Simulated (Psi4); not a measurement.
# CH$_{5}$AlO$_{2}$ (charge +1): energy and gradient calculation

The run: energy and gradient calculation of CH$_{5}$AlO$_{2}$, charge +1, multiplicity 2. Method and program: SVWN5/def2-SVP, UKS (Psi4 1.11).

The run did not end well. The geometry is that of the parent species in another charge or spin state. The geometry comes from this level: PBE0-D4/def2-TZVP.

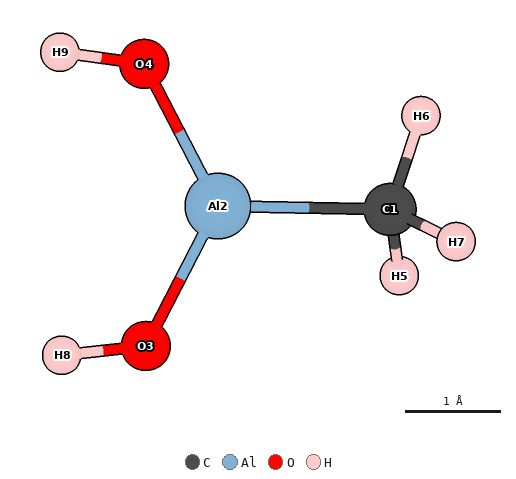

Fig. 1: The structure (ball-and-stick view, seen at a tilt; atoms are numbered from 1 in the order of the input). Sticks mark near contacts. Bond lengths as drawn: Al–C 1.93 Å, Al–O 1.70 Å, C–H 1.09 Å and H–O 0.95 Å.

### The input (job.py)
```python
import psi4

psi4.set_memory(2200000000)
psi4.set_num_threads(1)
psi4.set_output_file('psi4.out', False)

with open('ch5alo2.xyz') as f:
    atoms = ''.join(f.readlines()[2:])
geom = psi4.geometry('1 2\n' + atoms + 'symmetry c1\nno_reorient\nno_com')

options = {'basis': 'def2-SVP', 'reference': 'uks', 'puream': True, 'e_convergence': 1e-09, 'd_convergence': 1e-08, 'scf_type': 'pk', 'dft_radial_points': 99, 'dft_spherical_points': 590, 'maxiter': 100}
psi4.set_options(options)

energy_value, wavefunction = psi4.gradient('scf', dft_functional={"name": "SVWN5", "x_functionals": {"LDA_X": {}}, "c_functionals": {"LDA_C_VWN": {}}}, return_wfn=True)
psi4.oeprop(wavefunction, 'MAYER_INDICES', 'WIBERG_LOWDIN_INDICES', 'MULLIKEN_CHARGES', title='SCF')
print('gradient / Eh bohr^-1')
print(energy_value.np.round(6))
print(f'energy = {wavefunction.energy():.10f} Eh')
```

### File ch5alo2.xyz
```
9
CH5AlO2
C     -0.025110     1.109820    -1.034090
Al    -0.001290    -0.302910     0.285630
O      0.957740    -1.672870    -0.006720
O     -0.933740    -0.131550     1.694140
H     -0.226970     0.712350    -2.032300
H     -0.780650     1.863510    -0.803740
H      0.945840     1.611200    -1.084700
H      1.048330    -2.422320     0.577320
H     -0.984140    -0.767250     2.404460
```

Machine: 1 thread of Intel Xeon (Granite Rapids), 32 GiB of memory available, shared host.

Command:
```bash
python job.py
```

### What the program printed
```
Psi4 1.11 release

gradient() will perform analytic gradient computation.

   => Loading Basis Set <=

    Name: DEF2-SVP
    Role: ORBITAL
    Keyword: BASIS

         ---------------------------------------------------------
                                   SCF
                              UKS Reference
                        1 Threads,   2098 MiB Core
         ---------------------------------------------------------

  ==> Geometry <==

    Molecular point group: c1
    Full point group: C1

    Geometry (in Angstrom), charge = 1, multiplicity = 2:

       Center              X                  Y                   Z               Mass
    ------------   -----------------  -----------------  -----------------  -----------------
         C           -0.025110000000     1.109820000000    -1.034090000000    12.000000000000
         AL          -0.001290000000    -0.302910000000     0.285630000000    26.981538530000
         O            0.957740000000    -1.672870000000    -0.006720000000    15.994914619570
         O           -0.933740000000    -0.131550000000     1.694140000000    15.994914619570
         H           -0.226970000000     0.712350000000    -2.032300000000     1.007825032230
         H           -0.780650000000     1.863510000000    -0.803740000000     1.007825032230
         H            0.945840000000     1.611200000000    -1.084700000000     1.007825032230
         H            1.048330000000    -2.422320000000     0.577320000000     1.007825032230
         H           -0.984140000000    -0.767250000000     2.404460000000     1.007825032230

  Running in c1 symmetry.

  Rotational constants: A =      0.21331  B =      0.16314  C =      0.09404 [cm^-1]
  Rotational constants: A =   6394.97239  B =   4890.76222  C =   2819.32040 [MHz]
  Nuclear repulsion =  158.332931051724785

  Charge       = 1
  Multiplicity = 2
  Electrons    = 39
  Nalpha       = 20
  Nbeta        = 19

  ==> Algorithm <==

  SCF Algorithm Type is PK.
  DIIS enabled.
  MOM disabled.
  Fractional occupation disabled.
  Guess Type is SAD.
  Energy threshold   = 1.00e-09
  Density threshold  = 1.00e-08
  Integral threshold = 1.00e-12

  ==> Primary Basis <==

  Basis Set: DEF2-SVP
    Blend: DEF2-SVP
    Number of shells: 41
    Number of basis functions: 85
    Number of Cartesian functions: 89
    Spherical Harmonics?: true
    Max angular momentum: 2

  ==> DFT Potential <==

   => LibXC <=

    Version 7.1.2

   => Composite Functional: SVWN5 <=

    Slater exchange
    Vosko, Wilk & Nusair (VWN5)

    Deriv               =              1
    GGA                 =          FALSE
    Meta                =          FALSE

    Exchange Hybrid     =          FALSE
    MP2 Hybrid          =          FALSE

   => Exchange Functionals <=

    1.0000         XC_LDA_X

   => Correlation Functionals <=

    1.0000     XC_LDA_C_VWN

   => LibXC Density Thresholds  <==

    XC_LDA_C_VWN:  1.00E-15
    XC_LDA_X:  1.00E-15

   => Molecular Quadrature <=

    Radial Scheme          =       TREUTLER
    Pruning Scheme         =           NONE
    Nuclear Scheme         =       TREUTLER

    Blocking Scheme        =         OCTREE
    BS radius alpha        =              1
    Pruning alpha          =              1
    Radial Points          =             99
    Spherical Points       =            590
    Total Points           =         500652
    Total Blocks           =           3573
    Max Points             =            256
    Max Functions          =             84
    Weights Tolerance      =       1.00E-15

  ==> Integral Setup <==

  Using in-core PK algorithm.
   Calculation information:
      Number of atoms:                   9
      Number of AO shells:              41
      Number of primitives:             79
      Number of atomic orbitals:        89
      Number of basis functions:        85

      Integral cutoff                 1.00e-12
      Number of threads:                 1

  Performing in-core PK
  Using 13362680 doubles for integral storage.
  We computed 332877 shell quartets total.
  Whereas there are 371091 unique shell quartets.

  ==> DiskJK: Disk-Based J/K Matrices <==

    J tasked:                  Yes
    K tasked:                   No
    wK tasked:                  No
    Memory [MiB]:             1353
    Schwarz Cutoff:          1E-12

  Cached 100.0% of DFT collocation blocks in 0.215 [GiB].

  Minimum eigenvalue in the overlap matrix is 1.3560590615E-02.
  Reciprocal condition number of the overlap matrix is 2.5689550789E-03.
    Using symmetric orthogonalization.

  ==> Pre-Iterations <==

  SCF Guess: Superposition of Atomic Densities via on-the-fly atomic UHF (no occupation information).

   -------------------------
    Irrep   Nso     Nmo
   -------------------------
     A         85      85
   -------------------------
    Total      85      85
   -------------------------

  ==> Iterations <==

                        Total Energy        Delta E     RMS |[F,P]|

   @UKS iter SAD:  -430.61621514590053   -4.30616e+02   0.00000e+00
   @UKS iter   1:  -430.44444124084936    1.71774e-01   1.23624e-02 ADIIS/DIIS
   @UKS iter   2:  -429.50322863009046    9.41213e-01   1.73700e-02 ADIIS/DIIS
   @UKS iter   3:  -430.91236512127080   -1.40914e+00   3.83463e-03 ADIIS/DIIS
   @UKS iter   4:  -430.76845074176845    1.43914e-01   7.18182e-03 ADIIS/DIIS
   @UKS iter   5:  -430.90777227708230   -1.39322e-01   3.39356e-03 ADIIS/DIIS
   @UKS iter   6:  -430.92398489442667   -1.62126e-02   3.25726e-03 ADIIS/DIIS
   @UKS iter   7:  -430.92777535824678   -3.79046e-03   3.09524e-03 ADIIS/DIIS
   @UKS iter   8:  -430.92669415762344    1.08120e-03   3.13204e-03 ADIIS/DIIS
   @UKS iter   9:  -430.94612812075582   -1.94340e-02   2.30265e-03 ADIIS/DIIS
[... 81 lines of further cycles ...]
   @UKS iter  91:  -430.92223576255702   -4.91594e-03   2.93729e-03 ADIIS/DIIS
   @UKS iter  92:  -430.91981876345767    2.41700e-03   3.01847e-03 ADIIS/DIIS
   @UKS iter  93:  -430.94423444121469   -2.44157e-02   2.43815e-03 ADIIS/DIIS
   @UKS iter  94:  -430.86237072778169    8.18637e-02   4.72115e-03 ADIIS/DIIS
   @UKS iter  95:  -430.83441634585017    2.79544e-02   5.33761e-03 ADIIS/DIIS
   @UKS iter  96:  -430.84997779792673   -1.55615e-02   5.00344e-03 ADIIS/DIIS
   @UKS iter  97:  -430.91722331400626   -6.72455e-02   3.15681e-03 ADIIS/DIIS
   @UKS iter  98:  -430.90579962364734    1.14237e-02   3.52599e-03 ADIIS/DIIS
   @UKS iter  99:  -430.90772577177938   -1.92615e-03   3.46639e-03 ADIIS/DIIS
   @UKS iter 100:  -430.91829079931404   -1.05650e-02   3.45547e-03 ADIIS/DIIS

PsiException: Could not converge SCF iterations in 100 iterations.

  Failed to converge.
```

### Standard output
```
psi4.driver.p4util.exceptions.SCFConvergenceError: Could not converge SCF iterations in 100 iterations.
```

### Outcome

```csv
quantity,value
outcome,not converged
wall time,66 s
peak memory,0.56 GiB
```

### What went wrong

The run did not converge: “psi4.driver.p4util.exceptions.SCFConvergenceError: Could not converge SCF iterations in 100 iterations.” Its last values are not results.
